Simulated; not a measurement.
# C$_{2}$H$_{7}$AlFN (SMILES C[CH2][Al]([NH2])[F]): what the fields show

```xyz
12

C    -0.6050    0.7158    1.3182
C     0.5292    0.9852    0.3283
Al    0.7225   -0.3424   -1.0821
N    -0.3195   -1.7558   -1.2234
F     1.9071   -0.1812   -2.2277
H    -0.6690    1.4900    2.0884
H    -0.4739   -0.2396    1.8339
H    -1.5774    0.6784    0.8194
H     1.4868    1.0605    0.8576
H     0.3974    1.9663   -0.1440
H    -0.2458   -2.4596   -1.9395
H    -1.0753   -1.9726   -0.5951
```

Geometry: PBE0-D4/def2-TZVP.

Theory: isolated molecule in a Gaussian basis; Hartree-Fock.

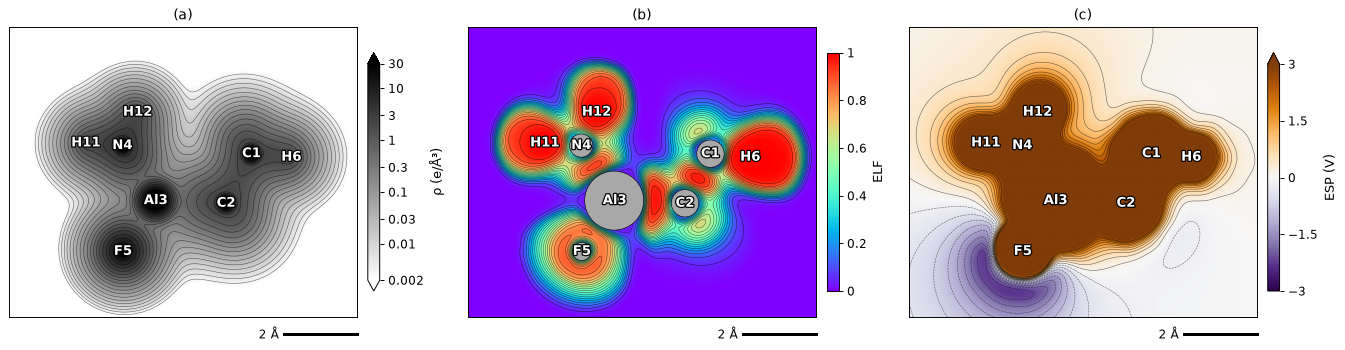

Figure 1. (a) total electron density; (b) ELF; (c) electrostatic potential on the plane of atoms Al3, N4 and H12. Grey discs cover the atomic cores in the ELF map.

**Interpret the plot.**

Atoms in the plane: C, Al, N, F and H.
C–C (1.53 Å): ρ at the midpoint is about 1.7 e/Å³; the ELF peaks at about 0.95 between the atoms: localised, covalent bonding.
Al–F (1.66 Å): ρ at the midpoint is about 0.81 e/Å³; the ELF peaks at about 0.85 in the valence shell of F, 0.6 Å from its nucleus, and is about 0.25 at the midpoint.
Al–N (1.76 Å): ρ is about 0.87 e/Å³ halfway; the ELF peaks at about 0.90 in the valence shell of N, 0.7 Å from its nucleus, and is about 0.65 at the midpoint.
C–Al (1.95 Å): the density is about 0.77 e/Å³ at the midpoint; the ELF peaks at about 1 between the atoms; a polar covalent bond.
N–H (1.01 Å): the density is about 2.8 e/Å³ at the midpoint; the ELF climbs to about 1 towards the hydrogen, as it does in any bond to H (an ordinary covalent bond to hydrogen).
The ELF also peaks beside F5, away from the bonds: lone-pair regions.
In this plane, outside the dense part of the molecule, the potential is most negative (−2.3 V) near F5.

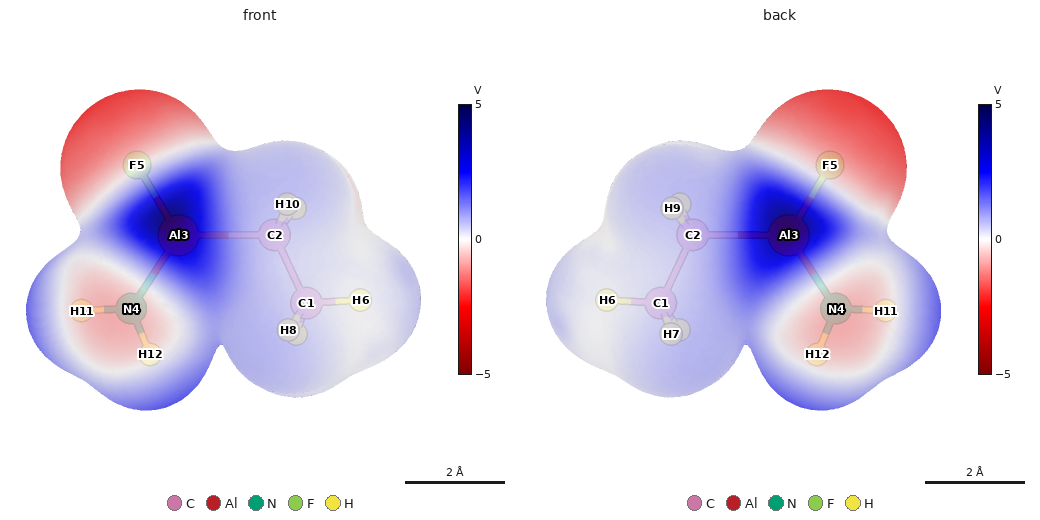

Figure 2. The molecular electrostatic potential painted on the density surface at 0.002 e/bohr³, seen from the front and from behind; the colour scale runs from red (negative) to blue (positive).

**Where is the surface potential most negative and most positive?**

The most negative region (about −1.9 V) lies over F5, the most positive (about +4.0 V) over Al3.

**What dipole moment does the calculation give?**

Its dipole moment is 2.25 D.

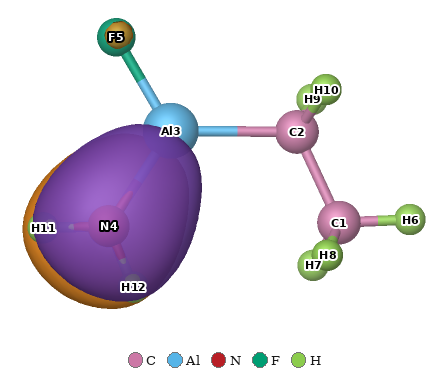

Figure 3. The HOMO at ±0.1 Å⁻³ᐟ² (orange and purple are the two phases), seen across its widest extent.

**Where does this orbital lie, and at what energy?**

By Hirshfeld shares it lies mainly on N4 (about 75 %); largely a lone pair of N4. Its energy is −10.96 eV.

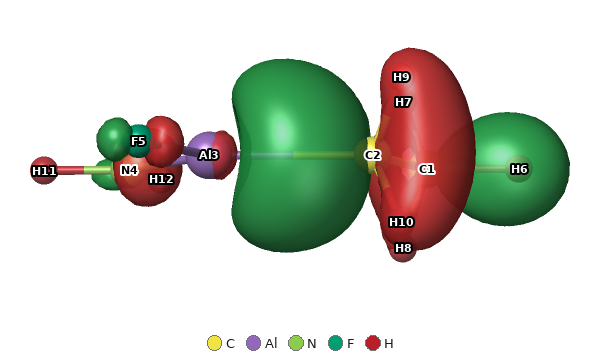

Figure 4. The HOMO−1 at ±0.15 Å⁻³ᐟ² (green and red are the two phases), seen from one side.

**What is the character of this orbital?**

It lies mainly on C2 (about 45 %), Al3 (about 20 %), C1 (about 10 %) and H6 (about 5 %). Its energy is −11.10 eV.

Cost: the run behind this (12 atoms in its input) took 7.5 s (wall time) on one thread of Arm Neoverse V2. The command was `dft run job.yaml --threads 1 --pin off --max-ram 2610MiB --events-out events.jsonl --progress --plain --runs-dir runs`. The host was shared with other jobs. The program was a development build.
